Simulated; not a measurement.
# Offsets and T(E) for GaAs/AlAs, part 5 of 5

Is the second crystal in GaAs/AlAs a barrier for electrons, for holes, or both? The lead is GaAs zinc blende(111) and the layer set into it AlAs zinc blende(111), on a common net of side 4.059 Å (-0.2 % and +0.2 % against typed lattice constants near PBE's). Layer spacings come from each crystal relaxed along the normal on that net, and the joins take bond lengths estimated from both crystals. The first steps treat the bulk crystals alone. LDA has lattice constants of its own, so the true strain differs. A measured valence offset exists (0.57 eV, GaAs higher) and is compared at the end.

LDA DFT, plane waves, PAW files (the session's first sound run).

So far. Step 9 (Transmission through the layer, stack GaAs 12 / AlAs 8 …): At the listed wavevectors the lead's channels close after -0.08 eV and open again at +0.08 eV (grid energies). At +0.28 eV, 0.2 eV over the upper of these grid energies, the mean transmission is 0.30, and at -0.28 eV it is 0.48. In the worse lead the potential repeats within 14 meV, which the program lets pass. Step 11 (Aligning the bands): The valence offset is -0.46 eV.

## (12) The alignment as a diagram

This step: Band alignment, LDA DFT, plane waves, PAW files.

No new run: the edges on one scale.

The band alignment (eV, zero at the valence edge of the left side):

```csv
,conduction bottom,valence top
GaAs (LDA),0.12,0.00
AlAs (LDA),0.73,-0.46
```

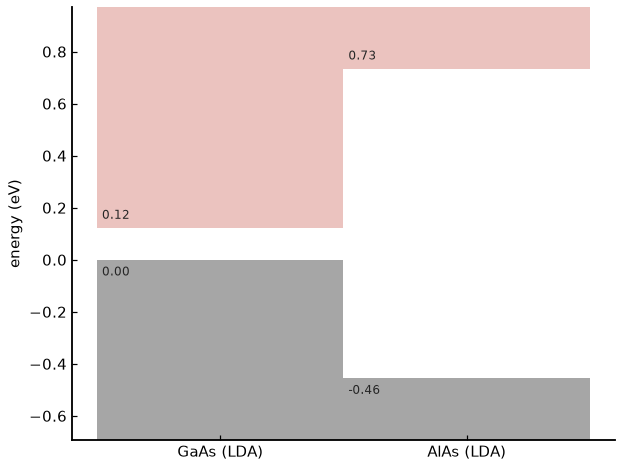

Band alignment. Shaded: valence and conduction bands.

## (13) Relaxing the interfaces

This step: LDA DFT, plane waves, PAW files.

The stack is relaxed at a fixed cell, since the spacings at the joins were only estimated. The total length stays as laid. The atoms in the middle of the lead are held.

Input file input.yaml:

```yaml
crystal:
  lattice:
    - [4.059, 0.0, 0.0]
    - [-2.0295, 3.515197114, 0.0]
    - [2.0295, -1.1717323713, 32.0367581144]
  atoms:
    - { symbol: As, position: [0.0, 0.0, 0.0] }
    - { symbol: Ga, position: [0.3253612762, 0.6746387238, 0.0239161713] }
    - { symbol: As, position: [0.3000785388, 0.6999214612, 0.0997643835] }
    - { symbol: Ga, position: [0.6254398151, 0.3745601849, 0.1236805548] }
    - { symbol: As, position: [0.6001570776, 0.3998429224, 0.1995287671] }
    - { symbol: Ga, position: [-0.0744816461, 0.0744816461, 0.2234449384] }
    - { symbol: As, position: [-0.0997643835, 0.0997643835, 0.2992931506] }
    - { symbol: Ga, position: [0.2255968927, 0.7744031073, 0.3232093219] }
    - { symbol: As, position: [0.2003141553, 0.7996858447, 0.3990575341] }
    - { symbol: Ga, position: [0.5256754315, 0.4743245685, 0.4229737054] }
    - { symbol: As, position: [0.5003926941, 0.4996073059, 0.4988219176] }
    - { symbol: Ga, position: [-0.1742460297, 0.1742460297, 0.522738089] }
    - { symbol: As, position: [-0.1996357436, 0.1996357436, 0.5989072308] }
    - { symbol: Al, position: [0.1256390915, 0.8743609085, 0.6230827255] }
    - { symbol: As, position: [0.1002464482, 0.8997535518, 0.6992606555] }
    - { symbol: Al, position: [0.4255212833, 0.5744787167, 0.7234361502] }
    - { symbol: As, position: [0.4001286399, 0.5998713601, 0.7996140802] }
    - { symbol: Al, position: [-0.274596525, 0.274596525, 0.8237895749] }
    - { symbol: As, position: [-0.2999891683, 0.2999891683, 0.8999675049] }
    - { symbol: Al, position: [0.0252856668, 0.9747143332, 0.9241429996] }
kpoints:
  mp_grid: { grid: [8, 8, 1] }
scf:
  occupations: { method: fixed }
  max_iter: 120
hamiltonian:
  xc: lda
output:
  eigenvalues: false
  forces: true
relax:
  f_tol: 0.03
  max_steps: 40
  constraints: [{ sites: [2, 3, 4, 5, 6, 7, 8, 9] }]
```

Command:

```console
$ dft run input.yaml --threads 4 --pin off --max-ram 16384MiB --backend cpu --events-out ev --progress --plain --runs-dir out
```

Numbers of over 12 decimals in the logs are rounded to 6 here.

The log of the run:

```text
[...]
settings of this run that can trade accuracy for cost: output.eigenvalues: false. Do not mix this run's numbers with those of runs without the same settings; the input reference describes each key
[...]
Crystal: 20 atoms, lattice volume = 457.106 Å³
Basis set: ecut = 420 eV, 8933 PW (Γ)
Bands: 144, of which v1, the nominal top of the filled ones, is band 120 counted from 1 (119 counted from 0)
Symmetry: 2 space group operations
k-points: 21 of 64 (time reversal used)
[...]
SCF iter   1: F=—  HF=-72037.518571 eV  |F-HF|=—  |Δ(HF+E_count)|=         —  Δρ=4.74e-3  dr2=6.98e-2  ethr=1.77e-3  ⟨swp⟩=4.7  Hψ=9029  notcnv=0  defer=410
[...]
SCF iter   6: F=-72037.490135 eV  HF=-72037.490146 eV  |F-HF|=1.14e-5  |Δ(HF+E_count)|=   1.01e-5  Δρ=4.79e-5  dr2=1.15e-5  ethr=9.37e-9  ⟨swp⟩=4.0  Hψ=10563  notcnv=0
SCF 1 converged in 6 iterations: F = -72037.490135 eV  dr2 = 1.15e-5
[...]
relax step   1: F+E_penalty+E_count = -72037.49013493 eV  Δ(F+E_penalty+E_count) = +0.000e0 eV  max|allowed force component| = 7.134e-2 eV/Å  Δτ_max = 0.0000 Å  (6 SCF iters, dr2 threshold 2.25e-5 eV, accepted)
[...]
SCF iter   7: F=-72037.490774 eV  HF=-72037.490774 eV  |F-HF|=1.09e-8  |Δ(HF+E_count)|=   3.32e-9  Δρ=1.51e-6  dr2=1.70e-8  ethr=4.17e-11  ⟨swp⟩=4.0  Hψ=9525  notcnv=0
SCF 2 converged in 7 iterations: F = -72037.490774 eV  dr2 = 1.70e-8
[...]
relax step   2: F+E_penalty+E_count = -72037.49077403 eV  Δ(F+E_penalty+E_count) = -6.391e-4 eV  max|allowed force component| = 1.588e-2 eV/Å  Δτ_max = 0.0131 Å  (7 SCF iters, accepted)
SCF converged after 7 iterations
Free energy (F): -72037.490774 eV
[...]
Internal energy: -72037.490774 eV  (E = F + TS)
E sigma→0 (E₀):  -72037.490774 eV
Fermi energy:    7.212217 eV
[...]
--- Forces (eV/Å), atoms counted from 1 ---
  atom   1  As     0.00000269    -0.00000156     0.01565347
  atom   2  Ga     0.00000006    -0.00000004    -0.00798607
  atom   3  As     0.00001337    -0.00000772    -0.00442008
  atom   4  Ga    -0.00001189     0.00000687    -0.00096609
  atom   5  As    -0.00004746     0.00002740    -0.00667326
  atom   6  Ga     0.00002716    -0.00001568     0.00478433
  atom   7  As     0.00005330    -0.00003077    -0.00466809
  atom   8  Ga    -0.00002850     0.00001646     0.00484638
  atom   9  As     0.00000466    -0.00000269    -0.00395712
  atom  10  Ga    -0.00000673     0.00000388     0.01248939
  atom  11  As    -0.00000084     0.00000048     0.00089054
  atom  12  Ga    -0.00000478     0.00000276    -0.00362873
  atom  13  As     0.00000713    -0.00000412    -0.01588438
  atom  14  Al    -0.00000117     0.00000067     0.01077004
  atom  15  As    -0.00000264     0.00000153     0.00281441
  atom  16  Al    -0.00000546     0.00000315     0.00039790
  atom  17  As     0.00000719    -0.00000415    -0.00341169
  atom  18  Al    -0.00000337     0.00000194    -0.00192085
  atom  19  As    -0.00000574     0.00000331    -0.00226070
  atom  20  Al    -0.00000115     0.00000067     0.00316968
  max |Σ_I F_I| component: 3.91e-5 eV/Å
--- Relaxed structure (2 steps of the walk, 2 accepted, 0 SCFs on fresh bases) ---
  F+E_penalty+E_count = -72037.49077403 eV   max|allowed force component| = 1.588e-2 eV/Å
  atoms:
    - { symbol: As, position: [6.921528759048435e-5, -6.921528759045147e-5, -0.000207895] }
    - { symbol: Ga, position: [0.325337, 0.674663, 0.023986] }
    - { symbol: As, position: [0.300079, 0.699921, 0.0997643835] }
    - { symbol: Ga, position: [0.625440, 0.374560, 0.1236805548] }
    - { symbol: As, position: [0.600157, 0.399843, 0.199529] }
    - { symbol: Ga, position: [-0.074482, 0.074482, 0.2234449384] }
    - { symbol: As, position: [-0.099764, 0.099764, 0.299293] }
    - { symbol: Ga, position: [0.2255968927, 0.7744031073, 0.323209] }
    - { symbol: As, position: [0.200314, 0.799686, 0.3990575341] }
    - { symbol: Ga, position: [0.525675, 0.474325, 0.422974] }
    - { symbol: As, position: [0.500393, 0.499607, 0.498819] }
    - { symbol: Ga, position: [-0.174312, 0.174312, 0.522934] }
    - { symbol: As, position: [-0.199646, 0.199646, 0.598947] }
    - { symbol: Al, position: [0.125725, 0.874275, 0.622831] }
    - { symbol: As, position: [0.100320, 0.899680, 0.699030] }
    - { symbol: Al, position: [0.425582, 0.574418, 0.723245] }
    - { symbol: As, position: [0.400201, 0.599799, 0.799389] }
    - { symbol: Al, position: [-0.274526, 0.274526, 0.823571] }
    - { symbol: As, position: [-0.299909, 0.299909, 0.899715] }
    - { symbol: Al, position: [0.025418, 0.974582, 0.923735] }
[...]
```

Elapsed: 64 s, on 4 threads of Arm Neoverse V1, shared host; peak memory 2 GiB.

Relaxation path:

```csv
step,energy less that of the first step (eV),largest force component (eV/Å)
1,0.0000,0.0713
2,-0.0006,0.0159
```

The atoms that moved most (Å):

```csv
atom,dx,dy,dz,length
Al20,0.000,0.000,-0.013,0.013
As19,0.000,0.000,-0.008,0.008
Al14,0.000,0.000,-0.008,0.008
As15,0.000,0.000,-0.007,0.007
As17,0.000,0.000,-0.007,0.007
Al18,0.000,0.000,-0.007,0.007
As1,0.000,0.000,-0.007,0.007
Ga12,0.000,0.000,0.006,0.006
```

Numbers from this step:

```yaml
free_energy: -72037.4908 eV
fermi_energy: 7.212 eV
```

The largest force component on a free atom ends at 0.016 eV/Å.

## (14) T(E) with relaxed joins, stack GaAs 12 / AlAs 8, barrier thickness 12.85 Å

This step: LDA DFT, plane waves, PAW files; ballistic transmission by layer matching, the first crystal as both leads.

T(E) again on the relaxed positions.

Input file input.yaml:

```yaml
crystal:
  lattice:
    - [4.059, 0.0, 0.0]
    - [-2.0295, 3.515197114, 0.0]
    - [2.0295, -1.1717323713, 32.0367581144]
  atoms:
    - { symbol: As, position: [6.92153e-05, -6.92153e-05, -0.0002078954] }
    - { symbol: Ga, position: [0.3253374936, 0.6746625064, 0.0239864714] }
    - { symbol: As, position: [0.3000785388, 0.6999214612, 0.0997643835] }
    - { symbol: Ga, position: [0.6254398151, 0.3745601849, 0.1236805548] }
    - { symbol: As, position: [0.6001570776, 0.3998429224, 0.1995287671] }
    - { symbol: Ga, position: [-0.0744816461, 0.0744816461, 0.2234449384] }
    - { symbol: As, position: [-0.0997643835, 0.0997643835, 0.2992931506] }
    - { symbol: Ga, position: [0.2255968927, 0.7744031073, 0.3232093219] }
    - { symbol: As, position: [0.2003141553, 0.7996858447, 0.3990575341] }
    - { symbol: Ga, position: [0.5256754315, 0.4743245685, 0.4229737054] }
    - { symbol: As, position: [0.5003928853, 0.4996071147, 0.4988188512] }
    - { symbol: Ga, position: [-0.1743119531, 0.1743119531, 0.5229342499] }
    - { symbol: As, position: [-0.1996464945, 0.1996464945, 0.598946959] }
    - { symbol: Al, position: [0.125724726, 0.874275274, 0.6228306299] }
    - { symbol: As, position: [0.1003200437, 0.8996799563, 0.6990300523] }
    - { symbol: Al, position: [0.4255821021, 0.5744178979, 0.723244687] }
    - { symbol: As, position: [0.4002014138, 0.5997985862, 0.7993893377] }
    - { symbol: Al, position: [-0.2745263534, 0.2745263534, 0.8235714031] }
    - { symbol: As, position: [-0.2999088916, 0.2999088916, 0.8997148398] }
    - { symbol: Al, position: [0.025418022, 0.974581978, 0.9237354614] }
kpoints:
  mp_grid: { grid: [8, 8, 1] }
scf:
  occupations: { method: fermi_dirac, width: 0.02585 }
  max_iter: 120
hamiltonian:
  xc: lda
output:
  eigenvalues: true
  transmission:
    leads: [[5, 7]]
    kpoints: [[0.0, 0.0], [-0.0286, 0.013]]
    e_range: [-1.56, 2.04]
    de: 0.04
  write_potential: true
  write_density: true
  volumetric_format: npy
checkpoint:
  write: relaxed.run
  compress: false
  write_wavefunctions: false
```

The log of the run:

```text
Warning: the atoms were moved onto the symmetric positions of the space group found under crystal.symmetry.tolerance 1.0e-5 (fractional; no operation is sought that the atoms, as they stand in a round, miss by more than twice it, and no atom is moved by as much as it), and the run uses the moved positions. Before a round's move an operation carried an atom to 4.02e-5 Å from where it should land, the largest such dist [...]
[...]
Crystal: 20 atoms, lattice volume = 457.106 Å³
Basis set: ecut = 420 eV, 8933 PW (Γ)
Bands: 144, of which v1, the nominal top of the filled ones, is band 120 counted from 1 (119 counted from 0)
Symmetry: 2 space group operations
k-points: 21 of 64 (time reversal used)
[...]
SCF iter   1: F=—  HF=-72037.518823 eV  |F-HF|=—  |Δ(HF+E_count)|=         —  Δρ=4.71e-3  dr2=6.96e-2  ethr=1.77e-3  ⟨swp⟩=6.1  Hψ=11154  notcnv=0  defer=34
[...]
SCF iter   9: F=-72037.490774 eV  HF=-72037.490774 eV  |F-HF|=4.89e-8  |Δ(HF+E_count)|=   4.53e-8  Δρ=1.73e-6  dr2=4.49e-8  ethr=4.17e-11  ⟨swp⟩=8.4  Hψ=11352  notcnv=0
SCF 1 converged in 9 iterations: F = -72037.490774 eV  dr2 = 4.49e-8
[...]
transmission: 12 of 80 steps passed
transmission: 20 of 80 steps passed
[...]
transmission: 80 of 80 steps passed
SCF converged after 9 iterations
Free energy (F): -72037.490774 eV
[...]
Internal energy: -72037.490772 eV  (E = F + TS)
E sigma→0 (E₀):  -72037.490773 eV
Entropy (-TS):   -0.000002 eV (-0.000 meV/atom)
Fermi energy:    7.443786 eV
[...]
--- Band table (eV; the first three rows and the last of 21) ---
  k-point 0: bands = [... 116 lower, 6.8987, 7.0819, 7.0819, 7.2122, 7.6759, 7.7604, 7.9071, 8.0654, ... 20 higher]
  k-point 1: bands = [... 116 lower, 6.5641, 6.7260, 6.9176, 7.0088, 8.8074, 8.8503, 8.9327, 9.0678, ... 20 higher]
  k-point 2: bands = [... 116 lower, 6.3167, 6.3647, 6.5077, 6.5186, 8.7478, 9.0143, 9.0889, 9.1609, ... 20 higher]
  k-point 20: bands = [... 116 lower, 5.7934, 5.8411, 6.0513, 6.1679, 8.2450, 8.3422, 8.5243, 8.5687, ... 20 higher]
--- Transmission ---
  basis      : 121 plane waves across, 40 finite elements along
  points     : 2, as listed
[...]
channels       : 0.000000e0 a spin
[...]
slowest decay  : 0.0110 /Å at (0.0000, 0.0000)
  junction   : crystal 0 to crystal 0, 11.95 to 40.79 Å
    transmission   : 0.000000e0 a spin
[...]
```

It took 69 s on 4 threads; peak memory 2 GiB; 4.5 min of CPU time.

Numbers from this step:

```yaml
fermi_energy: 7.444 eV
potential_step_in_the_lower_lead: 13.4 meV
```

One spin. Transmission, mean over the listed wavevectors against energy, zero at the Fermi level:

```csv
energy (eV),"transmission, mean over the listed wavevectors"
-1.400,2.07
-1.280,2.75
-1.200,2.42
-1.000,2.37
-0.960,2.52
-0.800,0.903
-0.600,0.410
-0.480,0.710
-0.400,0.696
-0.200,0.360
0.000,0
0.200,0.162
0.360,0.306
0.400,0.302
0.600,0.262
0.800,0.190
1.000,0.0848
1.200,0
1.400,0
1.600,0
1.800,0
2.000,0
```

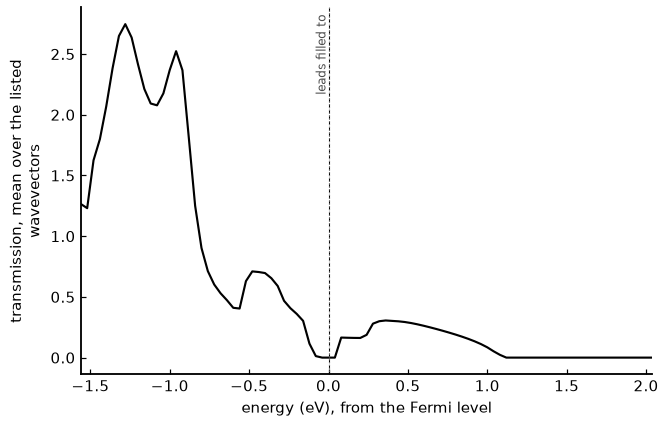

Transmission, mean over the listed wavevectors against energy.

At the listed wavevectors the lead's channels close after -0.08 eV and open again at +0.08 eV (grid energies). At +0.28 eV, 0.2 eV over the upper of these grid energies, the mean transmission is 0.28, and at -0.28 eV it is 0.47. In the worse lead the potential repeats within 13 meV, which the program lets pass.

## (15) Band offsets on the relaxed joins

This step: Band offsets by the line-up of averaged potentials, LDA DFT, plane waves, PAW files.

The spacings at the joins set the interface dipole, so the alignment is repeated on the relaxed stack.

Input file align.yaml:

```yaml
offset:
  left: { bulk: { run: GaAs.run }, window: [5.598, 11.991], period: 3.1961 }
  right: { bulk: { run: AlAs.run }, window: [22.667, 26.95], period: 3.215 }
  interface: { run: relaxed.run, axis: 3 }
```

Command:

```console
$ dft align-bands align.yaml -- --threads 4 --pin off
```

The log of the run:

```text
valence offset -0.459 eV, conduction offset +0.609 eV (right less left)
[...]
line-up +0.1490 eV
```

Elapsed: 0.1 s, on 4 threads.

Numbers from this step:

```yaml
valence_band_offset: -0.4587 eV
conduction_band_offset: 0.6085 eV
line_up_of_the_mean_potentials: 0.1490 eV
climb_of_the_potential_across_the_left_window: -0.02478 eV
climb_of_the_potential_across_the_right_window: 0.01183 eV
```

The valence offset is -0.46 eV. Inside the windows the averaged potential varies by 0.025 eV at most, within the program's limit of 0.03 eV. By hand: the valence edge lies +1.815 eV from the mean potential in the first crystal and +1.207 eV in the second, and the means differ by +0.149 eV across the join, so the offset is (+1.207) − (+1.815) + (+0.149) = -0.459 eV.

## (16) A check of the settings

This step: LDA DFT, plane waves, PAW files; ballistic transmission by layer matching, the first crystal as both leads; changed: output.transmission.bias = [0.5].

System of this step: GaAs (12) / AlAs (2). The cell holds 14 atoms: 7 As, 6 Ga and 1 Al. Cell: a = 4.059 Å, b = 4.059 Å, c = 22.514 Å, α = 95.2°, β = 84.8°, γ = 120.0°. Regions: 0: GaAs, 12 atoms (6 As and 6 Ga); 1: AlAs, 2 atoms (1 As and 1 Al). The structure's axis is c.

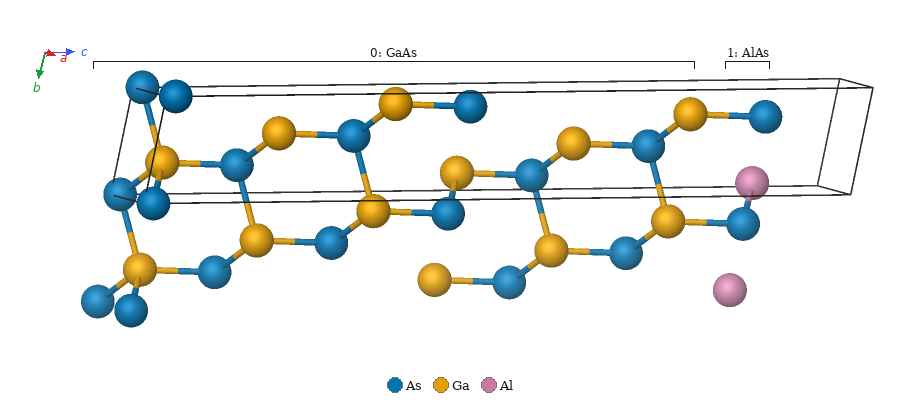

The cell of this step (arsenic blue, gallium orange, aluminium pink). Bonds to atoms that aren't drawn are left out. 1×2×1 cells are drawn. Some periodic images of atoms are drawn too.

This run repeats an earlier one, its twin (the barrier run, GaAs 12 / AlAs 2), with one setting changed (output.transmission.bias; files written aside). The setting was drawn as a possible misstep, on purpose. Where the input is shown as a difference, that is against the step before, not the twin.

Input file input.yaml:

```yaml
crystal:
  lattice:
    - [4.059, 0.0, 0.0]
    - [-2.0295, 3.515197114, 0.0]
    - [2.0295, -1.1717323713, 22.3917629345]
  atoms:
    - { symbol: As, position: [0.0, 0.0, 0.0] }
    - { symbol: Ga, position: [0.321927404, 0.678072596, 0.0342177879] }
    - { symbol: As, position: [0.2857544173, 0.7142455827, 0.142736748] }
    - { symbol: Ga, position: [0.6076818214, 0.3923181786, 0.1769545359] }
    - { symbol: As, position: [0.5715088347, 0.4284911653, 0.285473496] }
    - { symbol: Ga, position: [-0.1065637613, 0.1065637613, 0.319691284] }
    - { symbol: As, position: [-0.142736748, 0.142736748, 0.428210244] }
    - { symbol: Ga, position: [0.179190656, 0.820809344, 0.462428032] }
    - { symbol: As, position: [0.1430176693, 0.8569823307, 0.570946992] }
    - { symbol: Ga, position: [0.4649450733, 0.5350549267, 0.60516478] }
    - { symbol: As, position: [0.4287720866, 0.5712279134, 0.7136837401] }
    - { symbol: Ga, position: [-0.2493005093, 0.2493005093, 0.747901528] }
    - { symbol: As, position: [-0.2856265515, 0.2856265515, 0.8568796545] }
    - { symbol: Al, position: [0.0361771779, 0.9638228221, 0.8914684663] }
kpoints:
  mp_grid: { grid: [8, 8, 1] }
scf:
  occupations: { method: fermi_dirac, width: 0.02585 }
  max_iter: 120
hamiltonian:
  xc: lda
output:
  eigenvalues: true
  transmission:
    leads: [[5, 7]]
    kpoints: [[0.0, 0.0], [-0.0286, 0.013]]
    e_range: [-1.56, 2.04]
    de: 0.04
    bias: [0.5]
  write_potential: true
  write_density: true
  volumetric_format: npy
```

Command:

```console
$ dft run input.yaml --threads 4 --pin off --max-ram 16384MiB --backend cpu --events-out ev --progress --plain --runs-dir out
```

The log of the run:

```text
Error: YAML parse error: error: line 35 column 5: unknown field `bias`, expected one of leads, temperature, e_range, de, kmesh, mesh_tolerance, kpoints, reduced_basis
  --> <input>:35:5
   |
33 |     e_range: [-1.56, 2.04]
34 |     de: 0.04
35 |     bias: [0.5]
   |     ^ unknown field `bias`, expected one of leads, temperature, e_range, de, kmesh, mesh_tolerance, kpoints, reduced_basis
36 |   write_potential: true
37 |   write_density: true
   |
```

The job ended after 0.03 s (4 threads; peak memory 0.022 GiB).

The program refused the input before any cycle.

The program's message: “Error: YAML parse error: error: line 35 column 5: unknown field `bias`, expected one of leads, temperature, e_range, de, kmesh, mesh_tolerance, kpoints, reduced_basis”

The change that led to it: output.transmission.bias = [0.5].

## (17) What came out

| Item | Value |
| --- | --- |
| valence-band offset (barrier less lead) | -0.455 eV |
| conduction-band offset (barrier less lead) | 0.612 eV |
| valence-band offset, relaxed joins | -0.459 eV |
| conduction-band offset, relaxed joins | 0.609 eV |

In words: On joins as laid the valence offset is -0.46 eV and the conduction offset +0.61 eV. The second crystal's gap straddles the lead's (type I), so it is a barrier for electrons and for holes. The offsets join the lowest edges, whatever their valley, so carriers of one wavevector can meet a higher barrier. On relaxed joins the offsets are -0.46 and +0.61 eV, of the same type. Experiment puts the valence edge of GaAs 0.57 ± 0.01 eV above that of AlAs (ballistic carrier spectroscopy, as the slope over an AlGaAs series; Bandgap and Band Offsets Determination of Semiconductor Heterostructures using Three-terminal Ballistic Carrier Spectroscopy, 2009). This run gives +0.46 eV, 0.11 eV under it. Strain and layer thickness needn't match the sample's. A semilocal functional narrows gaps, and that error enters the offsets. The transmission is the mean over the listed wavevectors alone, without spin-orbit coupling.

[Logs are printed without paths, hosts, clocks, repeated set-up lines and the standing remarks that a program may print on its own settings, such as how far it seeks lower states.]

[Hosts, paths, dates, database ids (printed as entryN), source tags and the programs' standing remarks are cut or masked in the printed files.]
